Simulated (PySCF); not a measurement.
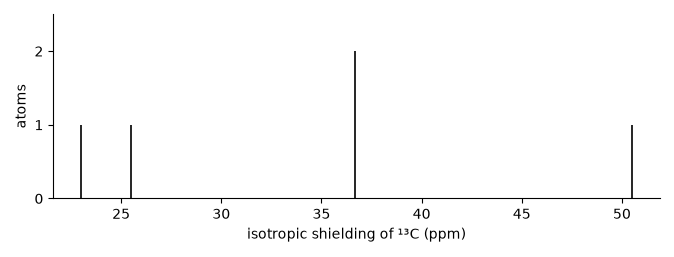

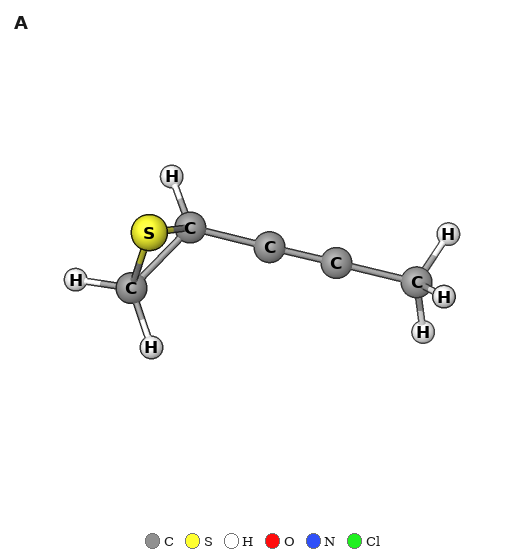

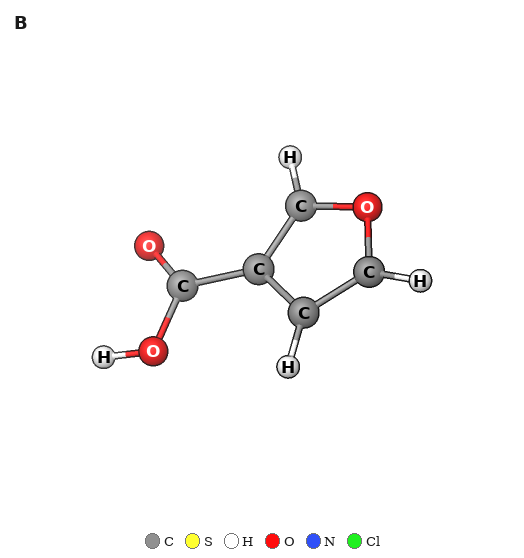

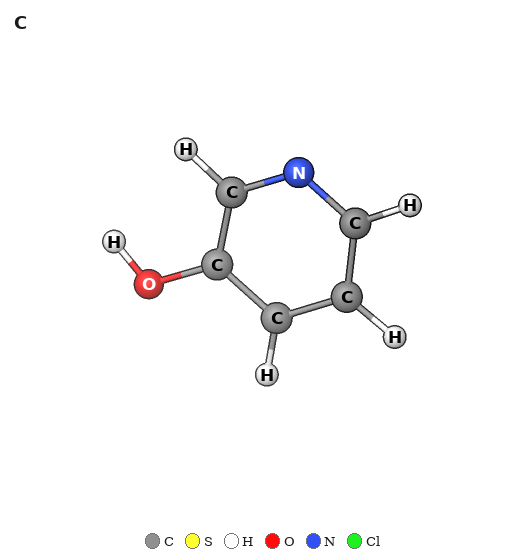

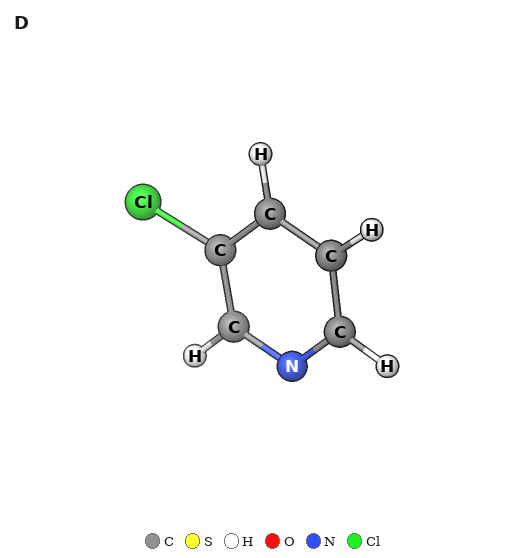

The sticks are computed shieldings of one of the molecules, for one fixed geometry (PBE0-D3(BJ)/def2-SVP) with near-equal lines merged to their mean. Low shielding means a high chemical shift. Method: GIAO CAM-B3LYP/pcSseg-1 NMR shielding, non-relativistic, gas phase (PySCF 2.14.0).

Which molecule gives this pattern?

D, `Clc1cccnc1`. Its 5 C atoms give lines at 23.0, 25.5, 36.7 (2 atoms), 50.5 ppm.

Timing: 4 timed runs behind this (CAM-B3LYP/pcSseg-1 NMR shielding; inputs of 11 to 12 atoms) took 14 to 24 s of wall time each, on one thread (processor not recorded).
